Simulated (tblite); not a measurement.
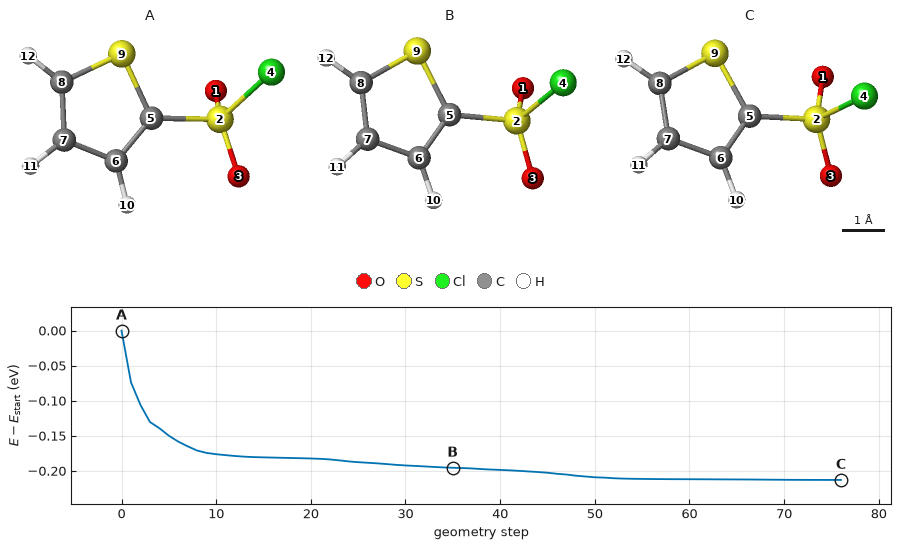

Frames of a relaxation of C4H3ClO2S2, marked on the history of the run. The picture is a ball-and-stick view, seen at a tilt.

Method: GFN2-xTB geometry optimisation, gas phase (tblite 0.8.0). 

Describe the path.

Answer. Over 76 geometry steps the energy falls by 0.213 eV. The largest move after the best rigid fit is that of Cl4, 0.68 Å. By element the largest moves are Cl 0.68 Å, O 0.54 Å, H 0.42 Å, S 0.37 Å, C 0.20 Å. Some distances before and after: O1–S2 1.456 → 1.424 Å, S2–C5 1.774 → 1.748 Å, C5–C6 1.386 → 1.361 Å, C7–C8 1.385 → 1.363 Å. Among the angles between lasting bonds that change: Cl4–S2–C5 108.9° → 100.9°, O3–S2–C5 105.4° → 110.4°, O1–S2–C5 105.6° → 110.0°. Groups turn about S2–C5 by about 30°. Cost: 0.56 s on 1 thread of Intel(R) Xeon(R) 6975P-C, on a shared host. From step 0 to 35: Cl4 moves most (0.38 Å), energy −0.195 eV. From step 35 to 76: O and Cl atoms move most (0.34 Å), energy −0.017 eV.

```tsv
step	E − E(0), eV
0	0.0000
1	-0.0737
2	-0.1059
3	-0.1302
4	-0.1391
5	-0.1498
6	-0.1582
7	-0.1650
8	-0.1710
9	-0.1743
10	-0.1762
13	-0.1797
17	-0.1813
20	-0.1822
24	-0.1864
27	-0.1892
31	-0.1928
34	-0.1950
38	-0.1973
41	-0.1991
45	-0.2025
48	-0.2068
52	-0.2104
55	-0.2114
59	-0.2118
62	-0.2119
66	-0.2122
69	-0.2125
73	-0.2128
76	-0.2128
```
